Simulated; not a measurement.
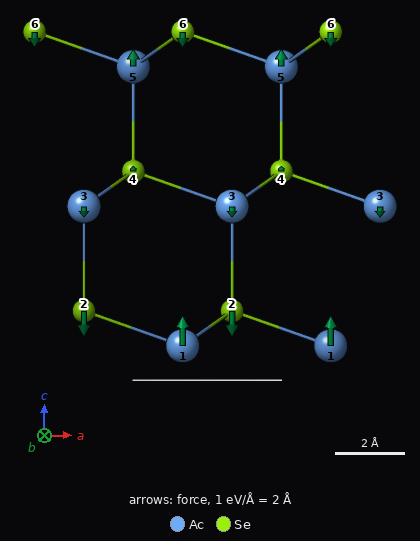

Starting geometry of a slab of composition AcSe (cut from the F-43m phase) with the computed forces as green arrows. A ball-and-stick model of the cell of the calculation, outlined in the plane, without the vacuum, seen along the b axis.

The slab is the (1 1 1) face of AcSe.

Computed with an electronic-structure code, DFT PBE, scalar-relativistic, plane waves, PAW. Settings: plane-wave cutoff 600 eV; k-point mesh 9 × 9 × 1; occupations gaussian; smearing width 0.1 eV; no spin polarisation; dipole correction; atoms relaxed in a fixed cell; force threshold 0.02 eV/Å; at most 60 steps.

Question: Is this structure relaxed? If not, where do the atoms go?

Answer: It isn't relaxed: the largest force vector, on Ac1, is 0.45 eV/Å. The atoms end up moving mostly along the starting forces (cosine between the two patterns 0.93). Ac1 moves most relative to the structure's centre: 0.35 Å along the normal (+c). By element the largest moves are Ac 0.35 Å, Se 0.20 Å. The cell stays as it was. Near-neighbour distances that change, for instance: Ac1–Se2 3.043 → 2.907 Å, Se2–Ac3 3.043 → 3.120 Å, Ac3–Se4 3.043 → 3.102 Å, Ac5–Se6 3.043 → 3.005 Å. Among the angles between lasting bonds that change: Ac1–Se2–Ac3 109.5° → 99.3°, Ac1–Se2–Ac1 109.5° → 117.5°, Se2–Ac1–Se2 109.5° → 117.5°. The energy falls by 0.141 eV per cell of the calculation in 4 accepted moves (5 points after the start). Largest force component: 0.45 eV/Å at the start, 0.0064 eV/Å at the end. 1 step only repeated the SCF at the same geometry.

Limits of the set-up: the cell has an odd number of electrons but was run without spin polarisation.

Timing: the PBE relaxation behind this (6 atoms in its input) took 6.3 min of wall time on 2 threads of Arm Neoverse V1, with a peak memory of 2 GiB. Command: `dft run input.yaml --threads 2 --pin off --max-ram 4096MiB --backend cpu --events-out ev --progress --plain --runs-dir out`. The host was shared with other jobs. The program was a development build.
